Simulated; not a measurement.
# NaCd: what a guessed cell relaxes into, part 3 of 3

Aim: relax a trial structure of NaCd and see where it ends.

DFT PBE, scalar-relativistic, plane waves, PAW. Earlier steps stand in the parts before.

## (4) Full relaxation

The end of the coarse run is made exact in the group found at a tolerance of 0.06 Å and reduced to its primitive cell.

File input.yaml:

```yaml
crystal:
  lattice:
    - [0.0, 3.1662746158, 3.1662746158]
    - [3.1662746158, 0.0, 3.1662746158]
    - [3.1662746158, 3.1662746158, 0.0]
  atoms:
    - { symbol: Na, position: [0.5, 0.5, 0.5] }
    - { symbol: Cd, position: [0.0, 0.0, 0.0] }
basis:
  ecutwfc: 420
kpoints:
  mp_grid: { grid: [16, 16, 16] }
hamiltonian:
  xc: pbe
scf:
  occupations: { method: gaussian, width: 0.1 }
output:
  forces: true
  stress: true
  eigenvalues: true
  write_density: true
  write_potential: true
  elf: true
  volumetric_format: npy
relax:
  adjacent_minimum: "off"
  f_tol: 0.01
  max_steps: 80
  cell: { stress_tol: 0.05 }
```

Launch:

```console
$ dft run input.yaml --threads 1 --pin off --max-ram 2048MiB --backend cpu --events-out ev --progress --plain --runs-dir out
```

The program printed, shortened:

```text
Warning: RAYON_NUM_THREADS=1 ignored (pool sized by the plan → 1); use --threads N
[...]
Pseudopotentials: kind: paw
Pseudopotential: Na, paw, valence charge 9, recommended cutoff 420 eV (normal), Na.paw
Pseudopotential: Cd, paw, valence charge 20, recommended cutoff 420 eV (normal), Cd.paw
Functional definition: PBE
[...]
Crystal: 2 atoms, lattice volume = 63.486 Å³
[...]
  F+E_penalty+E_count = -9740.65843496 eV   max|allowed force component| = 1.321e-29 eV/Å   (the final SCF, on the basis selected at the relaxed cell)
  cell:  # Å, volume = 63.9320 Å³
    - [2.9043620587504864e-33, 3.173677119118538, 3.173677119118538]
    - [3.173677119118538, 4.8023881410040944e-33, 3.173677119118538]
    - [3.173677119118538, 3.173677119118538, 1.4903963196219602e-33]
  atoms:
    - { symbol: Na, position: [0.5, 0.5, 0.5] }
    - { symbol: Cd, position: [4.158052742421805e-37, -3.564045211004021e-37, -5.3460678096830764e-37] }
```

Run time: 38 s. Hardware: 1 thread of Arm Neoverse V1, shared host; peak memory 0.44 GiB.

The steps of the relaxation:

```csv
step,energy from step 1 (eV/cell),largest force component (eV/Å),pressure (GPa),volume (Å³)
1,0.0000,0.0000,0.09,63.49
2,0.0000,0.0000,0.06,63.65
3,-0.0001,0.0000,0.00,63.93
4,-0.0001,0.0000,0.00,63.93
```

Step 1 is the start. Step 4 repeats the geometry before it on a plane-wave basis chosen anew for that cell, so its energy need not be comparable with the rows above.

Lengths and angles in the start's conventional setting:

|  | before | after | change |
| --- | --- | --- | --- |
| a (Å) | 6.333 | 6.347 | +0.2 % |
| b (Å) | 6.333 | 6.347 | +0.2 % |
| c (Å) | 6.333 | 6.347 | +0.2 % |
| volume (Å³/atom) | 31.74 | 31.97 | +0.7 % |
| shortest distance (Å) | 3.166 | 3.174 | +0.2 % |
| space group (0.01 Å) | Fm-3m | Fm-3m | same |

Forces and stress were held to the start's 48 operations: a distortion of lower symmetry was not tested.

Axes a, b and c in the maps are those of this run's conventional cell (a, b, c = 6.347, 6.347, 6.347 Å).

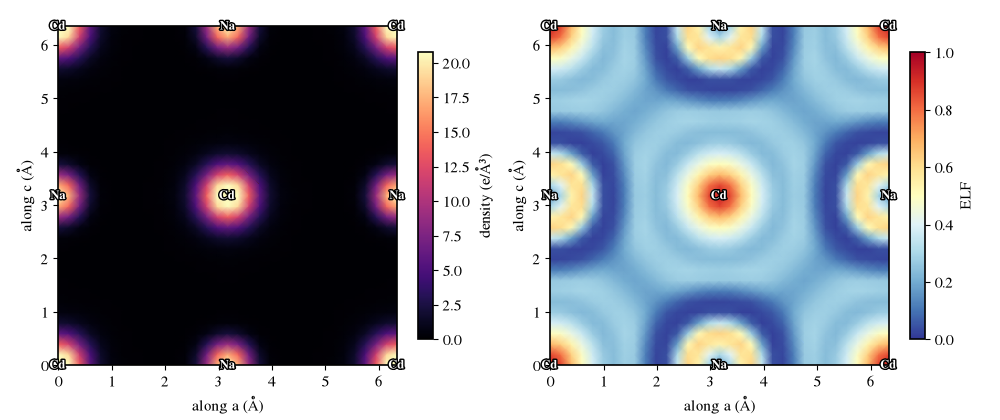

Density (left) and ELF (right) in a lattice plane of the grid's cell (edges 6.35 and 6.35 Å, at 0.000 of the third edge), which holds Na and Cd. Only atoms in the plane are labelled; the density scale stops at 20.76 e/Å³. Both are smooth fields of the valence electrons: close to the nuclei they are not physical.

## (5) Outcome

The summary covers parts 1 to 3. Changes of volume or cell count from the first structure of part 1.

| quantity | value |
| --- | --- |
| symmetry at the end (tolerance 0.05 Å) | space group Fm-3m (No. 225) |
| conventional cell | a = 6.347 Å, b = 6.347 Å, c = 6.347 Å, α = 90.00°, β = 90.00°, γ = 90.00° |
| volume | 31.97 Å³/atom |
| energy over the elements | +0.11 eV/atom |
| gap on the mesh | none (metal) |

The space group Fm-3m (No. 225) is kept, and the volume per atom grows by 37.9 % from the first guess. The formation energy is positive, so the separate elements lie lower. No finished test with a distortion of lower symmetry is shown, so the end may be a saddle point.
